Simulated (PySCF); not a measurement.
**C₂H₁₁ClGe₂Si: NMR shifts, electronic excitations and K edges in gas and solvents**

Aim: compute the NMR shifts, electronic excitations and K edges of C₂H₁₁ClGe₂Si (`Cl[SiH2][CH2][GeH2][CH2][GeH3]`), and see what a dielectric continuum does where one was used.

Programs: PySCF 2.14.0, with density-fitted response routines of our own. Each step states its level of theory. These are calculated values for one molecule, in the gas phase or a continuum, unless marked as measured. Atoms are numbered from 0 throughout.

## (1) Starting geometry

17 atoms, charge 0, multiplicity 1; geometry from: GFN2-xTB. The atoms were then displaced at random by about 0.01 Å, so the start is not that level's minimum.

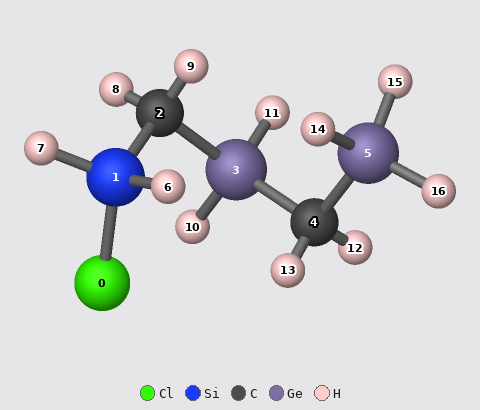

The starting geometry (chlorine green, silicon blue, carbon dark grey, germanium purple, hydrogen pink), atoms numbered; sticks join atoms by distance.

## (2) Relaxing the molecule at PBE0-D3(BJ)/def2-SVP

The job: settings as JSON, then the geometry in Å.

```
{"job": {"xc": "PBE0", "basis": "def2-SVP", "d3": "d3bj", "grid": 1, "shake": 0.01, "kind": "geom"}, "charge": 0, "multiplicity": 1}
Cl    -2.239530    -0.659110     2.041670
Si    -2.304730     0.449010     0.337230
C     -1.326780    -0.510900    -0.966160
Ge     0.276280    -1.462390    -0.188390
C      1.412860    -0.258160     0.825330
Ge     1.978900     1.309840    -0.213780
H     -1.664260     1.741420     0.632120
H     -3.678120     0.623440    -0.071450
H     -1.945800    -1.232520    -1.437520
H     -0.948000     0.170530    -1.717550
H     -0.208290    -2.620350     0.689530
H      1.037300    -2.085560    -1.310040
H      2.270440    -0.792580     1.149240
H      0.883910     0.085680     1.742740
H      0.855400     2.255200    -0.447940
H      2.512190     0.925500    -1.545770
H      3.071710     2.072780     0.490920
```

Run with:

```sh
$ OMP_NUM_THREADS=1 python probes_run.py task.json out
```

The driver reads the jobs from task.json and runs them one after another.

Log:

```text
step   0  E = -4984.87187839  max force = 0.033654
step   1  E = -4984.88142319  max force = 0.008057
step   2  E = -4984.88237565  max force = 0.002912
step   3  E = -4984.88248515  max force = 0.000738
step   4  E = -4984.88253774  max force = 0.001901
step   5  E = -4984.88256091  max force = 0.002470
step   6  E = -4984.88261089  max force = 0.001574
step   7  E = -4984.88264847  max force = 0.000438
step   8  E = -4984.88267309  max force = 0.000870
step   9  E = -4984.88272449  max force = 0.001513
step  10  E = -4984.88278054  max force = 0.001258
step  11  E = -4984.88282663  max force = 0.000379
step  12  E = -4984.88284239  max force = 0.000288
step  13  E = -4984.88284710  max force = 0.000351
optimisation converged
```

Wall time 5.4 min (1 thread of Arm Neoverse V1, shared host); peak memory 0.95 GiB.

Step by step:

| step | energy from step 0 (eV) | largest force component (eV/Å) |
| --- | --- | --- |
| 0 | 0.0000 | 1.7306 |
| 1 | -0.2597 | 0.4143 |
| 2 | -0.2856 | 0.1497 |
| 3 | -0.2886 | 0.0379 |
| 4 | -0.2901 | 0.0978 |
| 5 | -0.2907 | 0.1270 |
| 6 | -0.2920 | 0.0809 |
| 7 | -0.2931 | 0.0225 |
| 8 | -0.2937 | 0.0447 |
| 9 | -0.2951 | 0.0778 |
| 10 | -0.2967 | 0.0647 |
| 11 | -0.2979 | 0.0195 |
| 12 | -0.2983 | 0.0148 |
| 13 | -0.2985 | 0.0180 |

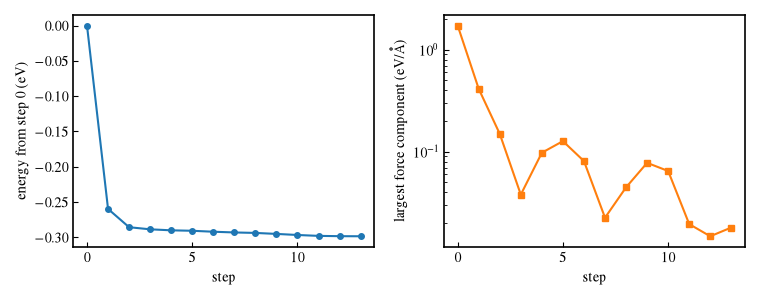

Energy and force, step by step.

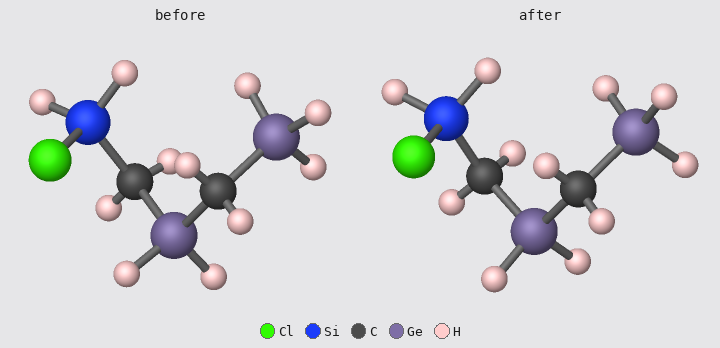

Before and after, at one scale.

Close pairs (by a distance rule), those that changed most:

| bond | before (Å) | after (Å) | change (Å) |
| --- | --- | --- | --- |
| Ge5–H15 | 1.485 | 1.541 | +0.056 |
| Ge5–H14 | 1.487 | 1.543 | +0.056 |
| Ge3–H11 | 1.492 | 1.545 | +0.053 |
| C2–Ge3 | 2.020 | 1.970 | -0.050 |
| Cl0–Si1 | 2.034 | 2.084 | +0.050 |
| Si1–H7 | 1.443 | 1.491 | +0.047 |
| C2–H8 | 1.061 | 1.102 | +0.041 |
| C4–H12 | 1.061 | 1.101 | +0.040 |

The next job starts from the end point, and lists it.

| at the end point | value |
| --- | --- |
| point group (found at 0.08 Å tolerance) | C1 |
| rotational constants (GHz, main isotopes) | 1.256, 0.532, 0.451 |
| dipole moment (D) | 1.25 |

## (3) NMR shieldings: PBE0/pcSseg-1 in acetonitrile

The job: settings as JSON, then the geometry in Å.

```
{"job": {"kind": "nmr", "xc": "PBE0", "basis": "pcSseg-1", "solvent": "acetonitrile", "pop": true}, "charge": 0, "multiplicity": 1}
Cl    -1.967107    -0.679989     2.390467
Si    -2.184290     0.405934     0.625092
C     -1.460449    -0.565712    -0.790001
Ge     0.241641    -1.474386    -0.393089
C      1.405476    -0.310149     0.662174
Ge     1.987011     1.311574    -0.261946
H     -1.464453     1.695161     0.825026
H     -3.640590     0.672903     0.450831
H     -2.183039    -1.328643    -1.122099
H     -1.305755     0.127340    -1.634747
H     -0.051754    -2.779746     0.369599
H      0.924926    -1.820597    -1.734542
H      2.298712    -0.879162     0.964277
H      0.870743    -0.034238     1.585123
H      0.765948     2.092909    -0.789163
H      2.877442     0.939346    -1.463522
H      2.783130     2.227241     0.688238
```

Level: GIAO PBE0/pcSseg-1 NMR shielding, non-relativistic, IEF-PCM acetonitrile.

Log:

```text
coarse grid: 65112 points
cycle   1  E = -4985.0868381507  dE = -1.213e+00  |g| = 1.245e+00  |ddm| = 3.822e+00
cycle   2  E = -4985.0425328101  dE =  4.431e-02  |g| = 1.251e+00  |ddm| = 1.243e+00
cycle   3  E = -4985.2025428568  dE = -1.600e-01  |g| = 1.179e-01  |ddm| = 7.657e-01
cycle   4  E = -4985.2046322269  dE = -2.089e-03  |g| = 4.598e-02  |ddm| = 1.207e-01
cycle   5  E = -4985.2051590251  dE = -5.268e-04  |g| = 4.151e-03  |ddm| = 4.328e-02
cycle   6  E = -4985.2051621294  dE = -3.104e-06  |g| = 1.966e-03  |ddm| = 6.459e-03
final grid: 131256 points
cycle   7  E = -4985.2051095471  dE =  2.853e-07  |g| = 2.418e-03  |ddm| = 5.024e-03
cycle   8  E = -4985.2051086639  dE =  8.832e-07  |g| = 3.104e-03  |ddm| = 5.178e-03
cycle   9  E = -4985.2051108906  dE = -2.227e-06  |g| = 2.357e-04  |ddm| = 2.830e-03
cycle  10  E = -4985.2051109037  dE = -1.308e-08  |g| = 2.928e-05  |ddm| = 2.316e-04
cycle  11  E = -4985.2051109038  dE = -1.373e-10  |g| = 4.735e-06  |ddm| = 2.114e-05
converged SCF energy = -4985.2051109038

GIAO shielding tensors (ppm)
atom      isotropic    diamagn.    paramagn.     s11        s22        s33       span
  0 Cl     991.370    1149.490    -158.120    953.222    984.814   1036.074     82.852
  1 Si     352.870     877.814    -524.944    288.644    364.455    405.512    116.868
  2 C      190.104     257.382     -67.278    179.550    190.050    200.712     21.162
  3 Ge    1453.896    2756.363   -1302.467   1371.651   1436.394   1553.641    181.990
  4 C      196.096     255.913     -59.817    191.059    195.522    201.706     10.648
  5 Ge    1545.991    2756.211   -1210.219   1473.776   1500.309   1663.889    190.114
  6 H       26.042      29.339      -3.296     22.466     25.362     30.299      7.834
  7 H       25.900      26.880      -0.981     21.238     24.097     32.364     11.126
  8 H       30.529      29.313       1.216     24.838     27.292     39.457     14.619
  9 H       30.813      31.856      -1.043     25.175     28.298     38.966     13.791
 10 H       26.886      29.755      -2.868     20.621     22.075     37.963     17.341
 11 H       27.145      29.727      -2.582     20.693     22.284     38.458     17.765
 12 H       31.014      30.229       0.784     24.081     28.323     40.637     16.556
 13 H       30.814      32.865      -2.051     23.902     29.557     38.982     15.081
 14 H       27.402      29.842      -2.440     20.145     25.288     36.775     16.630
 15 H       27.476      28.830      -1.353     20.836     22.940     38.653     17.817
 16 H       27.213      28.156      -0.943     20.560     21.824     39.255     18.696
```

Run time: 46 s. Hardware: 1 thread of Arm Neoverse V1, shared host; peak memory 1.1 GiB.

Shifts follow as δ = σ(reference) − σ, with reference shieldings (ppm) from runs at the same level and on the same kind of geometry: 1H TMS 31.24, 13C TMS 185.5, 29Si TMS 351.8, 73Ge GeMe4 1329. The references are single molecules in the same continuum. Atoms listed in one row are averaged.

| atoms | environment | σ (ppm) | δ (ppm) |
| --- | --- | --- | --- |
| C2 | sp3 CH2 bonded to Ge and Si | 190.1 | -4.6 |
| C4 | sp3 CH2 bonded to 2 Ge | 196.1 | -10.6 |
| H6, H7 | hydrogen on a silicon bonded to C, Cl | 25.97 | 5.27 |
| H10, H11 | hydrogen on a germanium bonded to 2 C | 27.02 | 4.22 |
| H14, H15, H16 | hydrogen on a germanium bonded to C | 27.36 | 3.88 |
| H8, H9 | hydrogen on an sp3 CH2 bonded to Ge and Si | 30.67 | 0.57 |
| H12, H13 | hydrogen on an sp3 CH2 bonded to 2 Ge | 30.91 | 0.33 |
| Cl0 | chlorine bonded to Si | 991 | – |
| Si1 | silicon bonded to C, Cl, 2 H | 352.9 | -1.1 |
| Ge3 | germanium bonded to 2 C, 2 H | 1454 | -125 |
| Ge5 | germanium bonded to C, 3 H | 1546 | -217 |

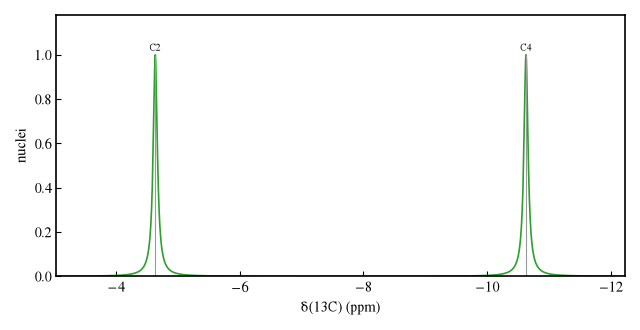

13C lines at the computed shifts, without couplings. Lines are broadened to a width of 0.08 ppm (Lorentzian).

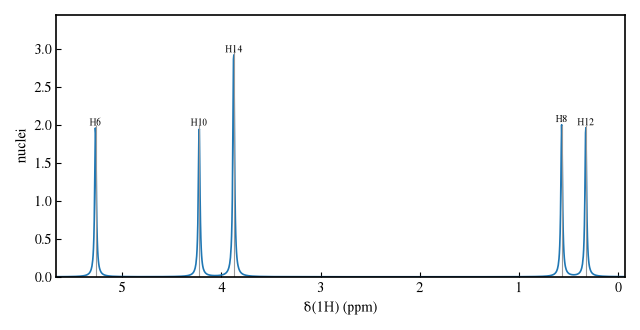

1H lines at the computed shifts, without couplings. Lines are broadened to a width of 0.02 ppm (Lorentzian).

The run also stored atomic charges by several schemes (e):

| atoms | Mulliken | IAO | Hirshfeld | ESP fit |
| --- | --- | --- | --- | --- |
| Cl0 | -0.39 | -0.36 | -0.16 | -0.26 |
| Si1 | 0.70 | 0.80 | 0.35 | 0.44 |
| C2 | -0.81 | -0.81 | -0.24 | -0.41 |
| Ge3 | 0.42 | 0.64 | 0.33 | 0.30 |
| C4 | -0.78 | -0.75 | -0.23 | -0.27 |
| Ge5 | 0.24 | 0.47 | 0.30 | 0.22 |

Hirshfeld charges:

Cl0 -0.16; Si1 0.35; C2 -0.24; Ge3 0.33; C4 -0.23; Ge5 0.30; H6 -0.07; H7 -0.07; H8 0.05; H9 0.05; H10 -0.08; H11 -0.08; H12 0.04; H13 0.03; H14 -0.07; H15 -0.08; H16 -0.07

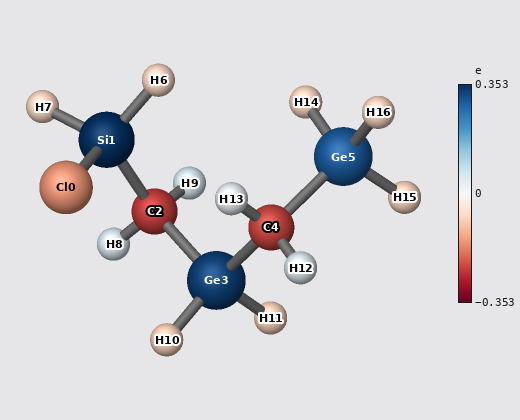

Hirshfeld charges, as colours on the atoms.

Mayer bond orders: Cl0–Si1 0.87, Si1–C2 0.93, C2–Ge3 0.93, Ge3–C4 0.94, C4–Ge5 0.93.

## (4) Shielding tensors: PBE0/pcSseg-1 in chloroform

Same as in step 3 but for these lines:

```diff
@@ -1,2 +1,2 @@
-{"job": {"kind": "nmr", "xc": "PBE0", "basis": "pcSseg-1", "solvent": "acetonitrile", "pop": true}, "charge": 0, "multiplicity": 1}
+{"job": {"kind": "nmr", "xc": "PBE0", "basis": "pcSseg-1", "solvent": "chloroform", "pop": false}, "charge": 0, "multiplicity": 1}
 Cl    -1.967107    -0.679989     2.390467
```

Method: GIAO PBE0/pcSseg-1 NMR shielding, non-relativistic, IEF-PCM chloroform.

Log:

```text
coarse grid: 65112 points
cycle   1  E = -4985.0853719128  dE = -1.212e+00  |g| = 1.246e+00  |ddm| = 3.823e+00
cycle   2  E = -4985.0403035707  dE =  4.507e-02  |g| = 1.253e+00  |ddm| = 1.247e+00
cycle   3  E = -4985.2014576291  dE = -1.612e-01  |g| = 1.184e-01  |ddm| = 7.724e-01
cycle   4  E = -4985.2035702422  dE = -2.113e-03  |g| = 4.705e-02  |ddm| = 1.232e-01
cycle   5  E = -4985.2041266216  dE = -5.564e-04  |g| = 4.169e-03  |ddm| = 4.478e-02
cycle   6  E = -4985.2041298440  dE = -3.222e-06  |g| = 1.927e-03  |ddm| = 6.440e-03
final grid: 131256 points
cycle   7  E = -4985.2040773151  dE =  3.294e-07  |g| = 2.423e-03  |ddm| = 5.069e-03
cycle   8  E = -4985.2040763361  dE =  9.789e-07  |g| = 3.172e-03  |ddm| = 5.317e-03
cycle   9  E = -4985.2040786891  dE = -2.353e-06  |g| = 2.263e-04  |ddm| = 2.927e-03
cycle  10  E = -4985.2040787012  dE = -1.214e-08  |g| = 3.188e-05  |ddm| = 2.289e-04
cycle  11  E = -4985.2040787014  dE = -1.583e-10  |g| = 4.441e-06  |ddm| = 2.290e-05
converged SCF energy = -4985.2040787014

GIAO shielding tensors (ppm)
atom      isotropic    diamagn.    paramagn.     s11        s22        s33       span
  0 Cl     989.288    1149.408    -160.120    950.326    982.618   1034.920     84.594
  1 Si     353.553     877.817    -524.263    289.703    364.562    406.395    116.692
  2 C      190.091     257.411     -67.319    179.761    189.930    200.583     20.821
  3 Ge    1454.603    2756.320   -1301.717   1372.734   1437.309   1553.766    181.032
  4 C      196.035     255.831     -59.796    190.892    195.410    201.802     10.910
  5 Ge    1546.187    2756.209   -1210.021   1474.070   1500.710   1663.783    189.713
  6 H       26.054      29.351      -3.296     22.476     25.378     30.309      7.833
  7 H       25.908      26.888      -0.980     21.248     24.101     32.374     11.126
  8 H       30.609      29.435       1.174     24.948     27.382     39.496     14.548
  9 H       30.923      31.988      -1.065     25.316     28.441     39.012     13.696
 10 H       26.831      29.662      -2.831     20.555     22.010     37.930     17.375
 11 H       27.131      29.694      -2.564     20.680     22.267     38.444     17.764
 12 H       31.077      30.302       0.775     24.163     28.395     40.671     16.508
 13 H       30.801      32.845      -2.044     23.895     29.542     38.966     15.071
 14 H       27.434      29.868      -2.434     20.179     25.324     36.799     16.619
 15 H       27.456      28.796      -1.340     20.818     22.913     38.636     17.818
 16 H       27.186      28.118      -0.932     20.530     21.789     39.240     18.711
```

Wall time 43 s (1 thread of Arm Neoverse V1, shared host); peak memory 1.1 GiB.

In short: σ C2 190.1, C4 196.0, Cl0 989, Si1 353.6, H6 25.98, H10 26.98 ppm (means over like atoms).

[end of part 1 of 2]
